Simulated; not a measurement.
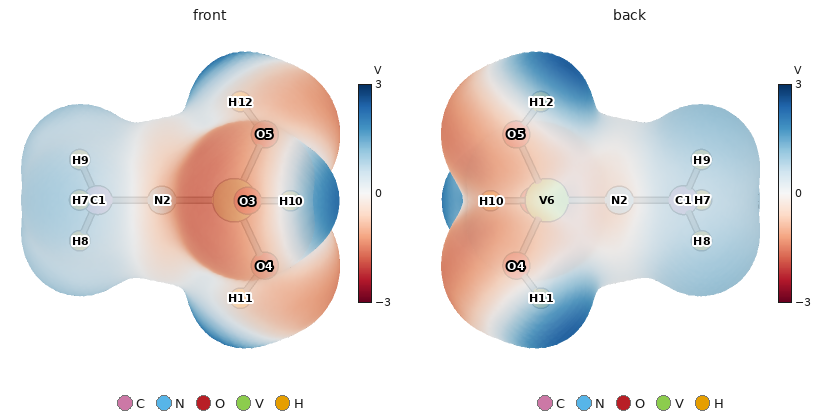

*CH₆NO₃V. The molecular electrostatic potential painted on the density surface at 0.002 e/bohr³, seen from the front and from behind; red is negative and blue positive.*

Geometry: PBE0-D4/def2-SVP.

These are results of isolated molecule in a Gaussian basis; Kohn-Sham density functional theory, functional PBE0, not measurements.

Input file:

```
basis:
  gaussian:
    orbitals: def2-SVPD
crystal:
  periodic: [false, false, false]
  atoms:
    - symbol: C
      position_ang: [-0.380198, -1.589169, 1.338517]
    - symbol: N
      position_ang: [-0.201689, -0.563929, 0.385360]
    - symbol: O
      position_ang: [1.904629, 0.579620, -0.800581]
    - symbol: O
      position_ang: [-0.611157, 0.181578, -2.232304]
    - symbol: O
      position_ang: [-0.473484, 2.129676, -0.110521]
    - symbol: V
      position_ang: [0.129942, 0.577162, -0.683916]
    - symbol: H
      position_ang: [0.594377, -1.996709, 1.661694]
    - symbol: H
      position_ang: [-0.975833, -2.421152, 0.921772]
    - symbol: H
      position_ang: [-0.906620, -1.213414, 2.234293]
    - symbol: H
      position_ang: [2.232674, 1.241249, -1.426330]
    - symbol: H
      position_ang: [-1.049141, -0.655751, -2.413777]
    - symbol: H
      position_ang: [-0.841634, 2.265371, 0.768077]
hamiltonian:
  xc: pbe0
output: {forces: true, orbitals: {seedname: orbitals}}
```

Launched as:

```sh
dft run input.yaml --threads 2 --pin off --max-ram 6090MiB --events-out events.jsonl --progress --plain --runs-dir runs
```

Question: Where is the surface potential most negative and most positive?

Answer: The most negative region (about −1.6 V) lies over O3, the most positive (about +2.4 V) over H11 and H12. O3 is a likely acceptor of a hydrogen bond.

Cost: the run behind this (12 atoms in its input) took 10 s of wall time on 2 threads of Arm Neoverse V1. The host was shared, so the time is rough. The program was a development build.
